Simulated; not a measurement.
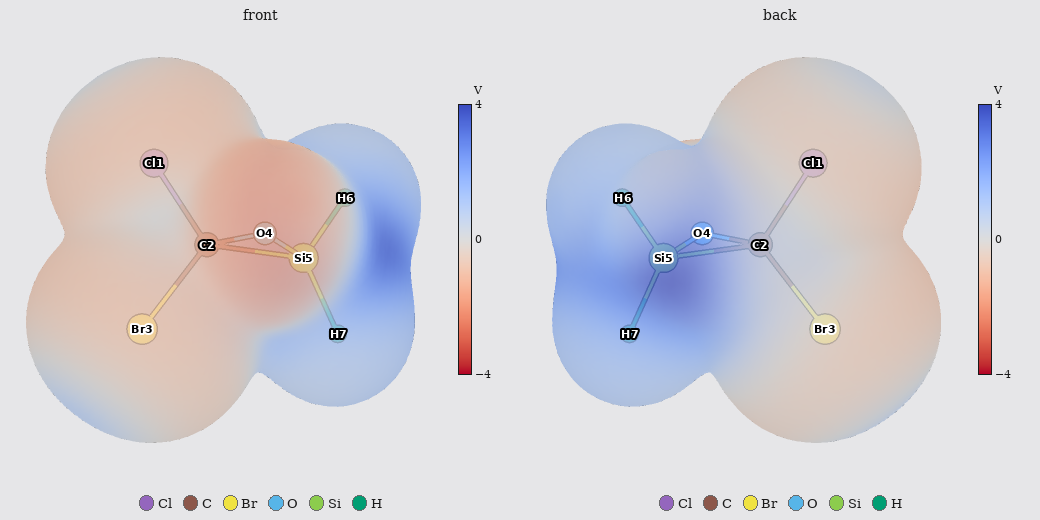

*CH2BrClOSi (SMILES ClC1(Br)O[SiH2]1). The molecular electrostatic potential painted on the density surface at 0.002 e/bohr³, seen from the front and from behind; red is negative and blue positive.*

Geometry: PBE0-D4/def2-TZVP.

The calculation used isolated molecule in a Gaussian basis; Hartree-Fock.

```yaml
atoms:
  - { symbol: Cl, position_ang: [-0.3825, -1.5818, 1.6549] }
  - { symbol: C, position_ang: [-0.1298, -0.7972, 0.1083] }
  - { symbol: Br, position_ang: [-0.7293, -1.9130, -1.3504] }
  - { symbol: O, position_ang: [1.1754, -0.3044, -0.0694] }
  - { symbol: Si, position_ang: [0.0940, 0.9909, -0.0861] }
  - { symbol: H, position_ang: [0.1453, 1.8857, 1.0850] }
  - { symbol: H, position_ang: [-0.1119, 1.6519, -1.3880] }
```

Q: Describe the electrostatic potential map.

A: The most negative region (about −1.6 V) lies over O4, the most positive (about +3.2 V) over Si5. Cl1 shows a σ-hole: about +0.3 V at the tip opposite its bond, against about −0.5 V on its flanks. Br3 shows a σ-hole: about +0.8 V at the tip opposite its bond, against about −0.6 V on its flanks. O4 is a likely acceptor of a hydrogen bond.

Time and hardware: the run behind this (7 atoms in its input) needed 23 s (wall time) on one thread of Intel Xeon at 2.5 GHz (Skylake/Cascade Lake). Launch command: `dft run input.yaml --threads 1 --pin off --max-ram 2610MiB --events-out events.jsonl --progress --plain --runs-dir runs`. The host was shared with other jobs. The program was a development build.
